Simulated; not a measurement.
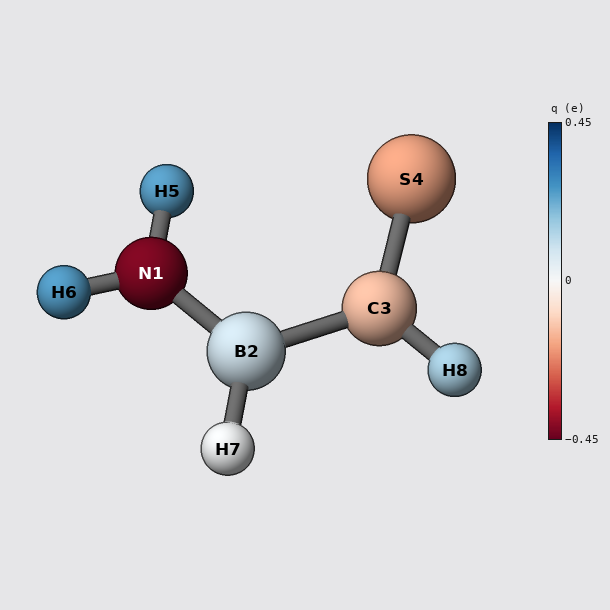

Atoms are coloured by their Mulliken charges. The geometry was computed by an optimisation with PBE0-D4/def2-TZVP. No frequency run is at hand to confirm it as a minimum. Level of theory: RKS PBE0-D4/def2-TZVP.

Question: Which atom carries the highest charge (most positive or least negative)?

Answer: H6 (0.25 e).

Question: And the lowest?

Answer: N1 (−0.42 e).

Give the Mulliken charges atom by atom.

```
atom  value (e)
  N1      −0.42
  B2       0.08
  C3      −0.13
  S4      −0.17
  H5       0.24
  H6       0.25
  H7       0.01
  H8       0.14
```

Mulliken values depend strongly on the basis set and can even reverse the polarity of a bond.

Cost: the PBE0-D4/def2-TZVP relaxation behind this (8 atoms in its input) needed 20 s of wall time on 2 threads of Arm Neoverse V2. The host was shared, so the time is rough. The program was a development build.
